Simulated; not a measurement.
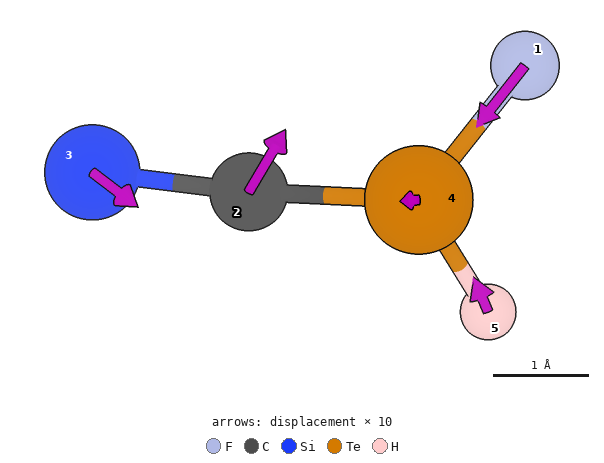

This is a relaxation of CHFSiTe. The starting structure is drawn; purple arrows show the displacements, magnified 10 times. The two geometries are superimposed by the best rigid fit.

The picture is a ball-and-stick view, seen face on.



Level of theory: RKS PBE0-D4/def2-TZVP. Set-up: force threshold 0.005 eV/Å; at most 200 steps.

> Describe the change and its energy.

The energy falls by 2.18 kcal/mol in 11 accepted moves (12 points after the start). The largest force component goes from 1 to 0.0047 eV/Å. The line search rejected the trial step at point 7 of the run, counted from 0. The largest moves after the best rigid fit, 0.085 Å, are those of F1 and C2. Largest moves by element: C 0.085 Å, F 0.084 Å, Si 0.068 Å, H 0.042 Å, Te 0.023 Å. Some distances before and after: F1–Te4 2.002 → 1.933 Å, C2–Te4 1.956 → 1.915 Å, Te4–H5 1.724 → 1.690 Å, C2–Si3 1.693 → 1.663 Å. Among the angles between lasting bonds that change: Si3–C2–Te4 167.1° → 164.4°, F1–Te4–C2 107.8° → 105.4°.

Time and hardware: the PBE0-D4/def2-TZVP run behind this (5 atoms in its input) took 50 s on 2 threads of Arm Neoverse V1. Launch command: `dft run in.yaml --threads 2 --pin off --events-out ev --progress --plain --max-ram 4352MiB`. The host was shared, and the program was a development build.
